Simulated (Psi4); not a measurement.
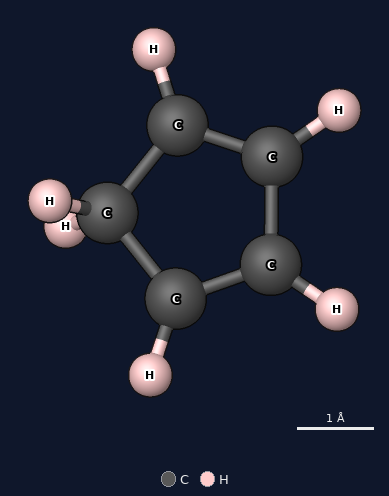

Figure 1. The structure as given in the input (ball-and-stick view, seen at a tilt).

Property calculation of C₅H₆

System: C₅H₆, SMILES C1=CCC=C1.
Method: PBE0/def2-TZVPP, RKS, dispersion D4 (Psi4 1.11).

The geometry was optimised with PBE0/def2-TZVP.

**What the program printed**
```
Psi4 1.11 release

   => Loading Basis Set <=

    Name: DEF2-TZVPP
    Role: ORBITAL
    Keyword: BASIS

   => PBE0-D4(BJ,EEQ)ATM: Empirical Dispersion <=

        a1 =       0.400856
        a2 =       5.029288
       alp =      16.000000
        s6 =       1.000000
        s8 =       1.200655
        s9 =       1.000000
        ga =       3.000000
        gc =       2.000000
        wf =       6.000000

         ---------------------------------------------------------
                                   SCF
                              RKS Reference
                        2 Threads,   5245 MiB Core
         ---------------------------------------------------------

  ==> Geometry <==

    Molecular point group: c1
    Full point group: C1

    Geometry (in Bohr), charge = 0, multiplicity = 1:

       Center              X                  Y                   Z               Mass
    ------------   -----------------  -----------------  -----------------  -----------------
         C           -2.134082061029     0.759372427497    -0.336885496717    12.000000000000
         C           -1.259836181029    -0.039040642503     1.906162713283    12.000000000000
         C            1.431430508971    -0.831606892503     1.617338863283    12.000000000000
         C            1.961026258971    -0.368516272503    -1.113897416717    12.000000000000
         C           -0.127376221029     0.554501547497    -2.218276046717    12.000000000000
         H           -4.020841321029     1.450435827497    -0.719078826717     1.007825032230
         H           -2.294912871029    -0.116012962503     3.666132683283     1.007825032230
         H            1.714777938971    -2.820343332503     2.136452303283     1.007825032230
         H            2.696868598971     0.259008857497     2.847981433283     1.007825032230
         H            3.759754508971    -0.735342352503    -2.011007106717     1.007825032230
         H           -0.321598491029     1.072692797497    -4.187353656717     1.007825032230

  Running in c1 symmetry.

  Rotational constants: A =      0.28527  B =      0.27777  C =      0.14446 [cm^-1]
  Rotational constants: A =   8552.26686  B =   8327.28105  C =   4330.90411 [MHz]
  Nuclear repulsion =  157.411214900466348

  Charge       = 0
  Multiplicity = 1
  Electrons    = 36
  Nalpha       = 18
  Nbeta        = 18

  ==> Algorithm <==

  SCF Algorithm Type is DF.
  DIIS enabled.
  MOM disabled.
  Fractional occupation disabled.
  Guess Type is SAD.
  Energy threshold   = 1.00e-06
  Density threshold  = 1.00e-06
  Integral threshold = 1.00e-12

  ==> Primary Basis <==

  Basis Set: DEF2-TZVPP
    Blend: DEF2-TZVPP
    Number of shells: 91
    Number of basis functions: 239
    Number of Cartesian functions: 270
    Spherical Harmonics?: true
    Max angular momentum: 3

  ==> DFT Potential <==

   => LibXC <=

    Version 7.1.2

   => Composite Functional: PBE0-D4BJEEQATM <=

    PBE0-d4bjeeqatm Hyb-GGA Exchange-Correlation Functional

    Deriv               =              1
    GGA                 =           TRUE
    Meta                =          FALSE

    Exchange Hybrid     =           TRUE
    MP2 Hybrid          =          FALSE

   => Exchange Functionals <=

    0.7500   Perdew, Burke & Ernzerhof

   => Exact (HF) Exchange <=

    0.2500               HF

   => Correlation Functionals <=

    1.0000   Perdew, Burke & Ernzerhof

   => LibXC Density Thresholds  <==

    XC_HYB_GGA_XC_PBEH:  1.00E-15

   => Molecular Quadrature <=

    Radial Scheme          =       TREUTLER
    Pruning Scheme         =           NONE
    Nuclear Scheme         =       TREUTLER

    Blocking Scheme        =         OCTREE
    BS radius alpha        =              1
    Pruning alpha          =              1
    Radial Points          =             99
    Spherical Points       =            590
    Total Points           =         602401
    Total Blocks           =           4253
    Max Points             =            256
    Max Functions          =            236
    Weights Tolerance      =       1.00E-15

   => Loading Basis Set <=

    Name: (DEF2-TZVPP AUX)
    Role: JKFIT
    Keyword: DF_BASIS_SCF

  ==> Integral Setup <==

  DFHelper Memory: AOs need 0.215 GiB; user supplied 0.545 GiB.
  SCF_SUBTYPE=INCORE selected. In-core MEM_DF algorithm will be used.
  Using in-core AOs.

  ==> MemDFJK: Density-Fitted J/K Matrices <==

    J tasked:                   Yes
    K tasked:                   Yes
    wK tasked:                   No
    Memory [MiB]:               557
    Algorithm:                 Core
    Schwarz Cutoff:           1E-12
    Mask sparsity (%):       2.3214
    Fitting Condition:        1E-10

   => Auxiliary Basis Set <=

  Basis Set: (DEF2-TZVPP AUX)
    Blend: DEF2-UNIVERSAL-JKFIT
    Number of shells: 161
    Number of basis functions: 483
    Number of Cartesian functions: 565
    Spherical Harmonics?: true
    Max angular momentum: 4

  Cached 100.0% of DFT collocation blocks in 3.297 [GiB].

  Minimum eigenvalue in the overlap matrix is 6.0745061776E-05.
  Reciprocal condition number of the overlap matrix is 6.1134761457E-06.
    Using symmetric orthogonalization.

  ==> Pre-Iterations <==

  SCF Guess: Superposition of Atomic Densities via on-the-fly atomic UHF (no occupation information).

   -------------------------
    Irrep   Nso     Nmo
   -------------------------
     A        239     239
   -------------------------
    Total     239     239
   -------------------------

  ==> Iterations <==

                           Total Energy        Delta E     RMS |[F,P]|

   @DF-RKS iter SAD:  -193.54265554345196   -1.93543e+02   0.00000e+00
   @DF-RKS iter   1:  -193.47887244682596    6.37831e-02   3.91010e-03 ADIIS/DIIS
   @DF-RKS iter   2:  -193.15236293688145    3.26510e-01   5.09797e-03 ADIIS/DIIS
   @DF-RKS iter   3:  -193.93985314114673   -7.87490e-01   2.88492e-04 ADIIS/DIIS
   @DF-RKS iter   4:  -193.94151010765455   -1.65697e-03   1.28439e-04 ADIIS/DIIS
   @DF-RKS iter   5:  -193.94171301295546   -2.02905e-04   9.56774e-05 DIIS
   @DF-RKS iter   6:  -193.94198581761771   -2.72805e-04   6.42245e-06 DIIS
   @DF-RKS iter   7:  -193.94198677780935   -9.60192e-07   2.95014e-06 DIIS
   @DF-RKS iter   8:  -193.94198700499533   -2.27186e-07   2.96236e-07 DIIS
  Energy and wave function converged.

  ==> Post-Iterations <==

   Electrons on quadrature grid:
      Ntotal   =   36.0000000934 ; deviation = 9.342e-08

    Orbital Energies [Eh]
    ---------------------

    Doubly Occupied:

       1A    -10.227187     2A    -10.219069     3A    -10.218842
       4A    -10.218067     5A    -10.217949     6A     -0.886241
       7A     -0.727147     8A     -0.726177     9A     -0.567731
      10A     -0.546061    11A     -0.531249    12A     -0.451970
      13A     -0.409041    14A     -0.388009    15A     -0.372066
      16A     -0.370777    17A     -0.315260    18A     -0.233050

    Virtual:

      19A     -0.017713    20A      0.061758    21A      0.074020
      22A      0.090434    23A      0.103740    24A      0.115616
      25A      0.116862    26A      0.120348    27A      0.152644
      28A      0.183807    29A      0.204864    30A      0.212011
      31A      0.220083    32A      0.240529    33A      0.257818
      34A      0.266006    35A      0.271158    36A      0.335782
      37A      0.346885    38A      0.355745    39A      0.365956
      40A      0.374734    41A      0.378473    42A      0.394961
      43A      0.420876    44A      0.425245    45A      0.432539
      46A      0.441136    47A      0.445468    48A      0.450760
      49A      0.455713    50A      0.479885    51A      0.558965
      52A      0.560272    53A      0.577410    54A      0.599977
      55A      0.626253    56A      0.627975    57A      0.639946
      58A      0.694804    59A      0.701595    60A      0.729756
      61A      0.750209    62A      0.827916    63A      0.903822
      64A      0.908966    65A      0.932284    66A      0.935547
      67A      0.938493    68A      0.965908    69A      0.974383
      70A      0.991718    71A      1.011663    72A      1.025963
      73A      1.033575    74A      1.080068    75A      1.111263
      76A      1.111351    77A      1.120996    78A      1.150907
      79A      1.180148    80A      1.206247    81A      1.213382
      82A      1.225067    83A      1.273628    84A      1.281946
      85A      1.284229    86A      1.303977    87A      1.338531
      88A      1.365506    89A      1.387314    90A      1.433792
      91A      1.437178    92A      1.457006    93A      1.457396
      94A      1.468602    95A      1.499099    96A      1.524604
      97A      1.534115    98A      1.556447    99A      1.586100
     100A      1.648451   101A      1.667002   102A      1.710601
     103A      1.746094   104A      1.791357   105A      1.809573
     106A      1.831572   107A      1.870981   108A      1.940382
     109A      1.946715   110A      1.970049   111A      2.086796
     112A      2.099217   113A      2.138158   114A      2.184432
     115A      2.204255   116A      2.410297   117A      2.413569
     118A      2.477016   119A      2.483257   120A      2.511050
     121A      2.570414   122A      2.573474   123A      2.609001
     124A      2.615894   125A      2.648020   126A      2.715320
     127A      2.715819   128A      2.759533   129A      2.777799
     130A      2.781443   131A      2.784600   132A      2.792090
     133A      2.849711   134A      2.852785   135A      2.925780
     136A      2.931935   137A      2.978486   138A      2.997396
     139A      3.008038   140A      3.014812   141A      3.038848
     142A      3.045951   143A      3.062000   144A      3.092767
     145A      3.151735   146A      3.153873   147A      3.176131
     148A      3.178751   149A      3.199131   150A      3.201918
     151A      3.243229   152A      3.249446   153A      3.285298
     154A      3.288108   155A      3.295296   156A      3.300589
     157A      3.361041   158A      3.379421   159A      3.412957
     160A      3.425356   161A      3.441825   162A      3.483879
     163A      3.525464   164A      3.531745   165A      3.586995
     166A      3.627385   167A      3.648170   168A      3.666915
     169A      3.685931   170A      3.704225   171A      3.705539
     172A      3.727788   173A      3.787462   174A      3.802429
     175A      3.837051   176A      3.854071   177A      3.858924
     178A      3.871036   179A      3.911103   180A      3.911567
     181A      3.913035   182A      3.952528   183A      3.971498
     184A      4.010841   185A      4.031765   186A      4.102454
     187A      4.145880   188A      4.180781   189A      4.197985
     190A      4.209682   191A      4.216733   192A      4.237161
     193A      4.276684   194A      4.288577   195A      4.327399
     196A      4.351779   197A      4.407207   198A      4.414374
     199A      4.441460   200A      4.447168   201A      4.469387
     202A      4.487094   203A      4.496256   204A      4.632374
     205A      4.648676   206A      4.687580   207A      4.717792
     208A      4.728154   209A      4.731481   210A      4.808167
     211A      4.832404   212A      4.890964   213A      4.972996
     214A      4.976919   215A      5.005224   216A      5.083624
     217A      5.121473   218A      5.153669   219A      5.163395
     220A      5.192493   221A      5.246824   222A      5.310868
     223A      5.366981   224A      5.393468   225A      5.397628
     226A      5.424820   227A      5.499911   228A      5.504041
     229A      5.671788   230A      5.704900   231A      5.784808
     232A      5.923114   233A      5.972744   234A      6.418077
     235A     22.564063   236A     23.085160   237A     23.449551
     238A     23.587605   239A     23.793820

    Final Occupation by Irrep:
              A
    DOCC [    18 ]
    NA   [    18 ]
    NB   [    18 ]

  @DF-RKS Final Energy:  -193.94198700499533

   => Energetics <=

    Nuclear Repulsion Energy =            157.4112149004663479
    One-Electron Energy =                -571.6254323431186322
    Two-Electron Energy =                 242.4103234765542823
    DFT Exchange-Correlation Energy =     -22.1311635814455272
    Empirical Dispersion Energy =          -0.0069294574518103
    VV10 Nonlocal Energy =                  0.0000000000000000
    Total Energy =                       -193.9419870049953261

Computation Completed

Properties will be evaluated at   0.000000,   0.000000,   0.000000 [a0]

Properties computed using the SCF density matrix

 Multipole Moments:

 ------------------------------------------------------------------------------------
     Multipole            Electronic (a.u.)      Nuclear  (a.u.)        Total (a.u.)
 ------------------------------------------------------------------------------------

 L = 1.  Multiply by 2.5417464519 to convert [e a0] to [Debye]
 Dipole X            :         -0.6403442            0.7610222            0.1206780
 Dipole Y            :          0.3713496           -0.4413002           -0.0699506
 Dipole Z            :         -0.7234455            0.8597825            0.1363370
 Magnitude           :                                                    0.1950488

 ------------------------------------------------------------------------------------

	total time  =         28 seconds =       0.47 minutes

Properties will be evaluated at   0.000000,   0.000000,   0.000000 [a0]

Properties computed using the PBE0-D4 density matrix

 Multipole Moments:

 ------------------------------------------------------------------------------------
     Multipole            Electronic (a.u.)      Nuclear  (a.u.)        Total (a.u.)
 ------------------------------------------------------------------------------------

 L = 1.  Multiply by 2.5417464519 to convert [e a0] to [Debye]
 Dipole X            :         -0.6403442            0.7610222            0.1206780
 Dipole Y            :          0.3713496           -0.4413002           -0.0699506
 Dipole Z            :         -0.7234455            0.8597825            0.1363370
 Magnitude           :                                                    0.1950488

 ------------------------------------------------------------------------------------
  Mulliken Charges: (a.u.)
   Center  Symbol    Alpha    Beta     Spin     Total
       1     C     3.05917  3.05917  0.00000 -0.11834
       2     C     3.09198  3.09198  0.00000 -0.18396
       3     C     3.00075  3.00075  0.00000 -0.00150
       4     C     3.09198  3.09198  0.00000 -0.18396
       5     C     3.05917  3.05917  0.00000 -0.11833
       6     H     0.44239  0.44239  0.00000  0.11523
       7     H     0.44562  0.44562  0.00000  0.10876
       8     H     0.46047  0.46047  0.00000  0.07906
       9     H     0.46047  0.46047  0.00000  0.07906
      10     H     0.44562  0.44562  0.00000  0.10876
      11     H     0.44239  0.44239  0.00000  0.11523

   Total alpha = 18.00000, Total beta = 18.00000, Total charge =  0.00000

  Lowdin Charges: (a.u.)
   Center  Symbol    Alpha    Beta     Spin     Total
       1     C     3.01329  3.01329  0.00000 -0.02659
       2     C     3.00306  3.00306  0.00000 -0.00612
       3     C     3.01442  3.01442  0.00000 -0.02884
       4     C     3.00306  3.00306  0.00000 -0.00612
       5     C     3.01329  3.01329  0.00000 -0.02659
       6     H     0.49629  0.49629  0.00000  0.00742
       7     H     0.49965  0.49965  0.00000  0.00070
       8     H     0.48051  0.48051  0.00000  0.03897
       9     H     0.48048  0.48048  0.00000  0.03904
      10     H     0.49965  0.49965  0.00000  0.00070
      11     H     0.49629  0.49629  0.00000  0.00742

  Total alpha = 18.00000, Total beta = 18.00000, Total charge =  0.00000

  Wiberg Bond Indices using Orthogonal Lowdin Orbitals:

  Irrep: 1 Size: 11 x 11

                 1                   2                   3                   4                   5

    1     0.00000000000000     1.78591638551252     0.24776230238466     0.26029037889476     1.20214160695891
    2     1.78591638551252     0.00000000000000     1.10622534207948     0.23662786593409     0.26029103042444
    3     0.24776230238466     1.10622534207948     0.00000000000000     1.10621528181974     0.24776074906516
    4     0.26029037889476     0.23662786593409     1.10621528181974     0.00000000000000     1.78591908901995
    5     1.20214160695891     0.26029103042444     0.24776074906516     1.78591908901995     0.00000000000000
    6     0.94120018646470     0.16071203246596     0.01598570045812     0.01224082801791     0.10864014912119
    7     0.16005294864848     0.94793173421620     0.10310251646539     0.01904384335937     0.01647749610371
    8     0.02214940444574     0.11477437652693     0.88272305887592     0.11477493494816     0.02214825469149
    9     0.02216898780630     0.11482732851526     0.88258169172496     0.11482326290088     0.02216970275508
   10     0.01647742236927     0.01904378673372     0.10310238460734     0.94793440979964     0.16005192700329
   11     0.10863999721134     0.01224084822886     0.01598568963404     0.16071181830527     0.94119962809821

                 6                   7                   8                   9                  10

    1     0.94120018646470     0.16005294864848     0.02214940444574     0.02216898780630     0.01647742236927
    2     0.16071203246596     0.94793173421620     0.11477437652693     0.11482732851526     0.01904378673372
    3     0.01598570045812     0.10310251646539     0.88272305887592     0.88258169172496     0.10310238460734
    4     0.01224082801791     0.01904384335937     0.11477493494816     0.11482326290088     0.94793440979964
    5     0.10864014912119     0.01647749610371     0.02214825469149     0.02216970275508     0.16005192700329
    6     0.00000000000000     0.00656021755396     0.00189301061380     0.00189416574800     0.00119841479560
    7     0.00656021755396     0.00000000000000     0.00419404956836     0.00419560713700     0.00199292426678
    8     0.00189301061380     0.00419404956836     0.00000000000000     0.09311897744521     0.00419433816086
    9     0.00189416574800     0.00419560713700     0.09311897744521     0.00000000000000     0.00419537472026
   10     0.00119841479560     0.00199292426678     0.00419433816086     0.00419537472026     0.00000000000000
   11     0.00415743062281     0.00119841617665     0.00189306711031     0.00189407839328     0.00656012927831

                11

    1     0.10863999721134
    2     0.01224084822886
    3     0.01598568963404
    4     0.16071181830527
    5     0.94119962809821
    6     0.00415743062281
    7     0.00119841617665
    8     0.00189306711031
    9     0.00189407839328
   10     0.00656012927831
   11     0.00000000000000

  Atomic Valences:

 #  #
 Irrep: 1
      1:    4.766799620696684
      2:    4.758590730637462
      3:    4.711444717114808
      4:    4.758581712999753
      5:    4.766799633241424
      6:    1.254482135862046
      7:    1.264749753495919
      8:    1.261863472386776
      9:    1.261869177146242
     10:    1.264751111735068
     11:    1.254481103059081

    Psi4 run time: 0:00:28.14
```

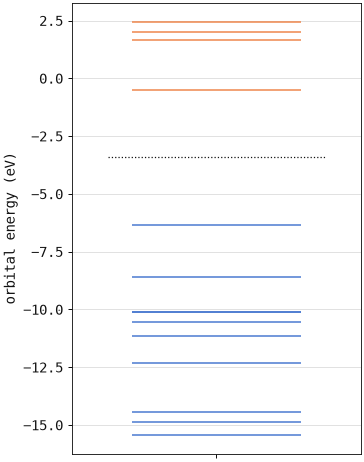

Figure 2. Orbital energies near the frontier; the dotted line parts filled from empty levels, and levels within 0.02 eV of each other stand side by side. Highest filled −6.34 eV, lowest empty −0.48 eV, 5.86 eV apart.

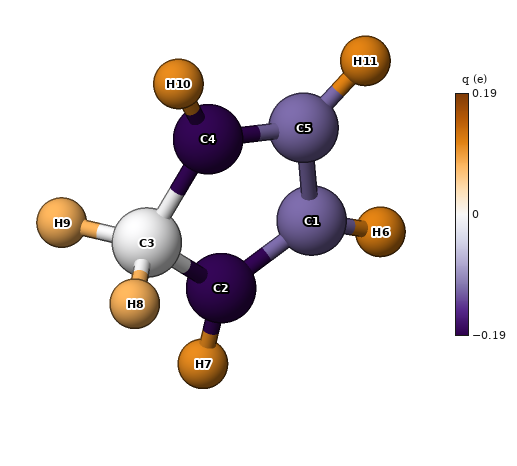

Figure 3. Mulliken charges, as the colour of each atom (ball-and-stick view, seen at a tilt; atoms are numbered from 1 in the order of the input; Mulliken charges depend strongly on the basis). By element: C −0.18 to 0.00 and H +0.08 to +0.12 e.

This output came from the following input.

**The input (calc.dat)**
```
memory 5500 mb

molecule geom {
  0 1
  C     -2.22458937     0.81273341    -0.48048932
  C     -1.35034349     0.01432034     1.76255889
  C      1.34092320    -0.77824591     1.47373504
  C      1.87051895    -0.31515529    -1.25750124
  C     -0.21788353     0.60786253    -2.36187987
  H     -4.11134863     1.50379681    -0.86268265
  H     -2.38542018    -0.06265198     3.52252886
  H      1.62427063    -2.76698235     1.99284848
  H      2.60636129     0.31236984     2.70437761
  H      3.66924720    -0.68198137    -2.15461093
  H     -0.41210580     1.12605378    -4.33095748
  units bohr
  symmetry c1
}

set basis def2-TZVPP
set reference rks
set scf_type df
set dft_radial_points 99
set dft_spherical_points 590

E, wfn = energy("pbe0-d4", return_wfn=True)
oeprop(wfn, "DIPOLE", "MULLIKEN_CHARGES", "LOWDIN_CHARGES", "WIBERG_LOWDIN_INDICES", title="PBE0-D4")
```

Run as:
```bash
psi4 -i calc.dat -o calc.out -n 2
```

**Summary**

| quantity | value |
| --- | --- |
| outcome | converged |
| total energy | −193.941987 hartree |
| dispersion energy | −0.006929 hartree |
| basis functions | 239 |
| HOMO | −6.34 eV |
| LUMO | −0.48 eV |
| dipole moment | 0.50 D |
| hardware | 2 threads of Intel Xeon @ 2.50GHz (Skylake/Cascade Lake), 32 GiB of memory available, shared host |
| wall time | 31 s (CPU time 98 s) |
| peak memory | 3.8 GiB |
